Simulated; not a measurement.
Run report: C2HF3, geometry relaxation

The run: geometry relaxation of C2HF3. Method and program: HF/def2-SVP, RHF.

The geometry comes from this level: PBE0-D4/def2-TZVP. Figures and captions count atoms from 1; the log counts them from 0 in places.

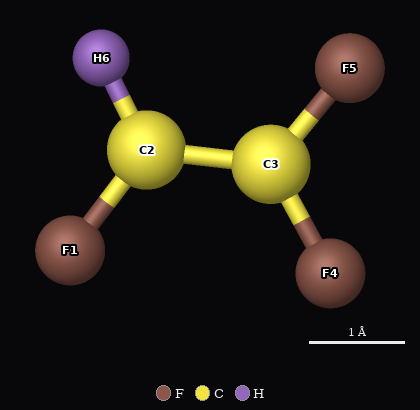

**Figure 1.** The starting structure (ball-and-stick view, seen on its broad side; atoms are numbered from 1 in the order of the input).

**Results in brief**

| quantity | value |
| --- | --- |
| outcome | converged |
| total energy | −374.276494 hartree |
| basis functions | 75 |
| largest force | 0.004 eV/Å |
| SCF solution under orbital rotations | stable |
| dipole moment | 1.47 D |
| hardware | 1 thread of Arm Neoverse V1, 24 GiB of memory available, shared host |
| wall time | 6.3 s |
| peak memory | 0.12 GiB |

**The input**
```yaml
crystal:
  periodic: [false, false, false]
  atoms:
    - {symbol: F, position_ang: [-0.886000, -0.775600, 1.311900]}
    - {symbol: C, position_ang: [-0.353300, 0.181600, 0.553600]}
    - {symbol: C, position_ang: [0.342700, -0.121300, -0.526600]}
    - {symbol: F, position_ang: [0.577800, -1.334100, -0.955300]}
    - {symbol: F, position_ang: [0.885500, 0.787000, -1.303100]}
    - {symbol: H, position_ang: [-0.524600, 1.198400, 0.873400]}
basis:
  gaussian:
    orbitals: def2-SVP
magnetization:
  spin_polarized: false
hamiltonian:
  xc: hf
relax: {}
```

Launch command:
```bash
dft run input.yaml --threads 1 --pin off --max-ram 2610MiB --events-out events.jsonl --progress --plain --runs-dir runs
```

**Log**
```
The last accepted step is kept in runs//last_step.txt (removed where the run ends without a failure and the disk answers)
Functional definition: HF
  name "HF"
  exchange = exact_x
  correlation = 0
809 factors; integrals over basis functions are off by at most 3.4e-4 eV
mean field evaluation 1: about -10182.1505 eV, gradient 3.3e1 eV
mean field evaluation 2: about -10182.2990 eV, gradient 3.4e1 eV
mean field evaluation 4: about -10184.5169 eV, gradient 3.3e0 eV
mean field evaluation 8: about -10184.5530 eV, gradient 3.0e-4 eV
mean field -10184.55299339 eV, -374.2754191692 hartree, gradient 1.8e-5 eV, S^2 0.000000; 0 other end points of the search recorded, 0 dependent functions left out
the calculation of the forces begins
reference -10184.55299339 eV, -374.2754191692 hartree; 20, 20 occupied and 55, 55 virtual orbitals, 809 factors
relax step   1: F+E_penalty+E_count = -10184.55299339 eV  Δ(F+E_penalty+E_count) = +0.000e0 eV  max|allowed force component| = 9.710e-1 eV/Å  Δτ_max = 0.0000 Å  (35 SCF iters, accepted)
these checks for a lower state are left out or cut short: starts, cluster_reference, orbital_swaps, neighbouring_geometries, increment
809 factors; integrals over basis functions are off by at most 3.3e-4 eV
mean field evaluation 16: about -10184.5799 eV, gradient 5.2e-3 eV
mean field -10184.57987960 eV, -374.2764072191 hartree, gradient 5.4e-5 eV, S^2 0.000000; 0 other end points of the search recorded, 0 dependent functions left out
the calculation of the forces begins
reference -10184.57987960 eV, -374.2764072191 hartree; 20, 20 occupied and 55, 55 virtual orbitals, 809 factors
relax step   2: F+E_penalty+E_count = -10184.57987960 eV  Δ(F+E_penalty+E_count) = -2.689e-2 eV  max|allowed force component| = 3.161e-1 eV/Å  Δτ_max = 0.0159 Å  (35 SCF iters, accepted)
these checks for a lower state are left out or cut short: starts, cluster_reference, orbital_swaps, neighbouring_geometries, increment
809 factors; integrals over basis functions are off by at most 3.3e-4 eV
mean field -10184.58221510 eV, -374.2764930470 hartree, gradient 5.3e-5 eV, S^2 0.000000; 0 other end points of the search recorded, 0 dependent functions left out
the calculation of the forces begins
reference -10184.58221510 eV, -374.2764930470 hartree; 20, 20 occupied and 55, 55 virtual orbitals, 809 factors
relax step   3: F+E_penalty+E_count = -10184.58221510 eV  Δ(F+E_penalty+E_count) = -2.335e-3 eV  max|allowed force component| = 2.254e-2 eV/Å  Δτ_max = 0.0058 Å  (35 SCF iters, accepted)
these checks for a lower state are left out or cut short: starts, cluster_reference, orbital_swaps, neighbouring_geometries, increment
809 factors; integrals over basis functions are off by at most 3.3e-4 eV
mean field -10184.58223708 eV, -374.2764938548 hartree, gradient 1.0e-5 eV, S^2 0.000000; 0 other end points of the search recorded, 0 dependent functions left out
the calculation of the forces begins
reference -10184.58223708 eV, -374.2764938548 hartree; 20, 20 occupied and 55, 55 virtual orbitals, 809 factors
relax step   4: F+E_penalty+E_count = -10184.58223708 eV  Δ(F+E_penalty+E_count) = -2.198e-5 eV  max|allowed force component| = 1.630e-2 eV/Å  Δτ_max = 0.0007 Å  (25 SCF iters, accepted)
these checks for a lower state are left out or cut short: starts, cluster_reference, orbital_swaps, neighbouring_geometries, increment
809 factors; integrals over basis functions are off by at most 3.3e-4 eV
mean field evaluation 32: about -10184.3919 eV, gradient 7.7e-1 eV
mean field -10184.58225118 eV, -374.2764943731 hartree, gradient 1.5e-5 eV, S^2 0.000000; 0 other end points of the search recorded, 0 dependent functions left out
the calculation of the forces begins
reference -10184.58225118 eV, -374.2764943731 hartree; 20, 20 occupied and 55, 55 virtual orbitals, 809 factors
relax step   5: F+E_penalty+E_count = -10184.58225118 eV  Δ(F+E_penalty+E_count) = -1.410e-5 eV  max|allowed force component| = 3.957e-3 eV/Å  Δτ_max = 0.0016 Å  (26 SCF iters, accepted)
```

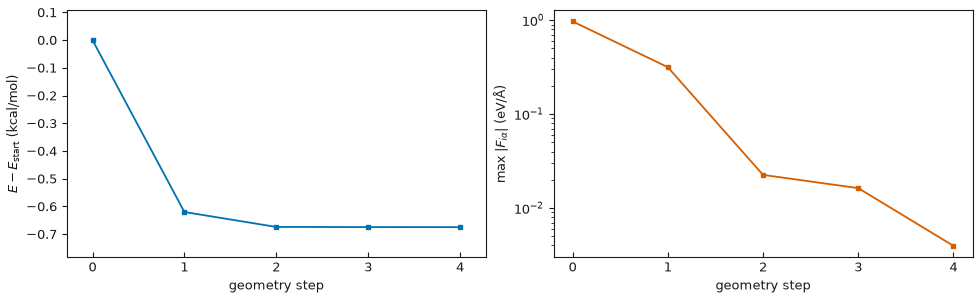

**Figure 2.** Progress of the relaxation, step by step (the first geometry is step 0 here and step 1 in the log).

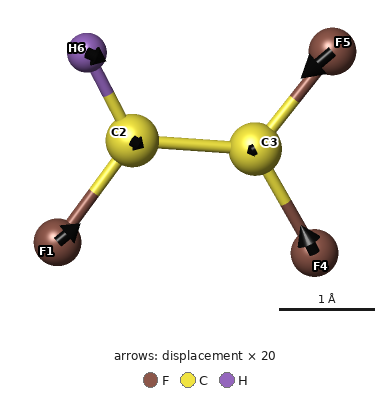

**Figure 3.** The starting structure with the displacements as black arrows, magnified 20 times (ball-and-stick view, seen at a tilt). The two geometries are laid on each other by the best rigid fit. The energy falls by 0.67 kcal/mol in 4 geometry steps. Largest force component: 0.97 eV/Å at the start, 0.004 eV/Å at the end. F5 moves most after the best rigid fit: 0.022 Å. Largest moves by element: F 0.022 Å, H 0.012 Å, C 0.008 Å. Distances before and after: C3–F5 1.312 → 1.295 Å, C3–F4 1.308 → 1.291 Å, F1–C2 1.332 → 1.317 Å, C2–C3 1.320 → 1.309 Å. (Atoms are counted from 1 in the order of the input.)

```
809 factors; integrals over basis functions are off by at most 3.3e-4 eV
mean field -10184.58225118 eV, -374.2764943731 hartree, gradient 1.5e-5 eV, S^2 0.000000; 1 other end points of the search recorded, 0 dependent functions left out
the calculation of the forces begins
reference -10184.58225118 eV, -374.2764943731 hartree; 20, 20 occupied and 55, 55 virtual orbitals, 809 factors
Total energy: -10184.58225118 eV, -374.2764943731 hartree
Atom 0 at    -0.878425    -0.767387     1.300733 Å, force    -0.000144     0.000665     0.000436 eV/Å
Atom 1 at    -0.350346     0.176681     0.548734 Å, force     0.000819    -0.003957    -0.001643 eV/Å
Atom 2 at     0.340126    -0.122823    -0.522736 Å, force    -0.002254     0.000120     0.003476 eV/Å
Atom 3 at     0.575250    -1.317782    -0.950379 Å, force     0.000093     0.002285    -0.000119 eV/Å
Atom 4 at     0.874916     0.775193    -1.287711 Å, force     0.001989    -0.000248    -0.002916 eV/Å
Atom 5 at    -0.519421     1.192118     0.865259 Å, force    -0.000502     0.001135     0.000767 eV/Å
Dipole moment:    -0.018546     0.301889     0.045679 e Å
```

**Trajectory as extended XYZ (Å, eV, eV/Å), 5 frames, from step=1 to step=5**
```
6
Properties=species:S:1:pos:R:3:forces:R:3 step=1 energy=-10184.55299
F    -0.8860   -0.7756    1.3119    0.3318   0.5755  -0.4733
C    -0.3533    0.1816    0.5536    0.1516  -0.6086  -0.2679
C     0.3427   -0.1213   -0.5266    0.0666  -0.0824  -0.1056
F     0.5778   -1.3341   -0.9553   -0.1464   0.9710   0.2794
F     0.8855    0.7870   -1.3031   -0.4149  -0.7391   0.5907
H    -0.5246    1.1984    0.8734    0.0113  -0.1163  -0.0232
6
Properties=species:S:1:pos:R:3:forces:R:3 step=2 energy=-10184.57988
F    -0.8789   -0.7703    1.3014    0.0906   0.1745  -0.1285
C    -0.3503    0.1791    0.5487   -0.0665  -0.1810   0.0922
C     0.3402   -0.1219   -0.5228    0.1417  -0.0538  -0.2199
F     0.5746   -1.3230   -0.9497   -0.0460   0.3161   0.0884
F     0.8779    0.7785   -1.2920   -0.1266  -0.2396   0.1796
H    -0.5214    1.1936    0.8684    0.0068  -0.0162  -0.0116
6
Properties=species:S:1:pos:R:3:forces:R:3 step=3 energy=-10184.58222
F    -0.8774   -0.7678    1.2992   -0.0035   0.0017   0.0058
C    -0.3500    0.1778    0.5483   -0.0161  -0.0225   0.0219
C     0.3402   -0.1225   -0.5228    0.0089   0.0191  -0.0119
F     0.5744   -1.3179   -0.9492    0.0027  -0.0057  -0.0044
F     0.8756    0.7744   -1.2887    0.0015  -0.0011  -0.0024
H    -0.5207    1.1921    0.8671    0.0066   0.0085  -0.0090
6
Properties=species:S:1:pos:R:3:forces:R:3 step=4 energy=-10184.58224
F    -0.8778   -0.7678    1.2998   -0.0007   0.0041   0.0011
C    -0.3502    0.1774    0.5485   -0.0056  -0.0163   0.0084
C     0.3402   -0.1225   -0.5229    0.0000   0.0110   0.0006
F     0.5747   -1.3178   -0.9495    0.0018  -0.0030  -0.0031
F     0.8755    0.7746   -1.2886    0.0005   0.0002  -0.0008
H    -0.5203    1.1921    0.8666    0.0040   0.0040  -0.0062
6
Properties=species:S:1:pos:R:3:forces:R:3 step=5 energy=-10184.58225
F    -0.8784   -0.7674    1.3007   -0.0001   0.0007   0.0004
C    -0.3503    0.1767    0.5487    0.0008  -0.0040  -0.0016
C     0.3401   -0.1228   -0.5227   -0.0023   0.0001   0.0035
F     0.5753   -1.3178   -0.9504    0.0001   0.0023  -0.0001
F     0.8749    0.7752   -1.2877    0.0020  -0.0002  -0.0029
H    -0.5194    1.1921    0.8653   -0.0005   0.0011   0.0008
```

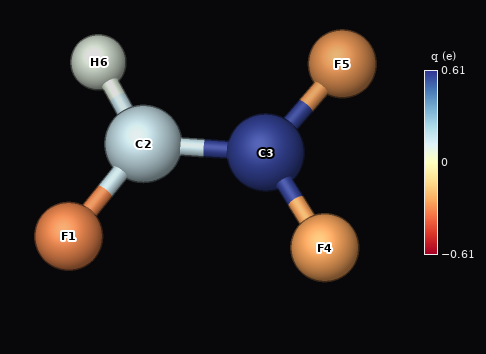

**Figure 4.** Mulliken charges, as the colour of each atom (ball-and-stick view, seen at an oblique angle; atoms are numbered from 1 in the order of the input). By element: F −0.30 to −0.25, C +0.16 to +0.58 and H +0.08 e.
